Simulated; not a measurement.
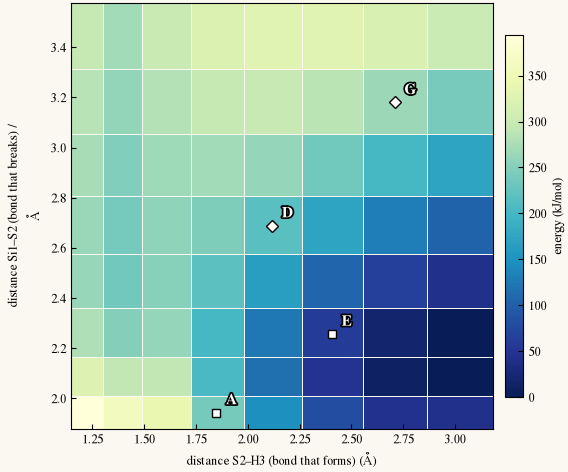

The reacting system CH6SSi (fragments CH₆SSi where the first distance is long, CH₄Si + H₂S where the second is long). Coordinates scanned: (1) distance S2–H3 (bond that forms); (2) distance Si1–S2 (bond that breaks). Relaxed at each point: all other coordinates. Grid: 8 × 8 points. Points are written as (first, second). Energies are in kJ/mol, from the lowest grid point. Energies and slopes of some neighbouring points disagree (a jump in structure or state, or too coarse a mesh). The reference is spin-restricted, so regions where a bond is pulled apart into radicals lie too high. All numbers below come from RKS r2SCAN-D4/def2-SVP.

The picture shows one coloured cell a grid point, lettered points.

Rank the lettered points by energy, lowest first.

Answer. E (59 kJ/mol), D (216 kJ/mol), A (239 kJ/mol), G (265 kJ/mol).

Run time: the run behind this (9 atoms in its input) took 21 min on one thread of Intel Xeon 6975P-C (Granite Rapids). The host was shared, so the time is rough. The program was a development build.
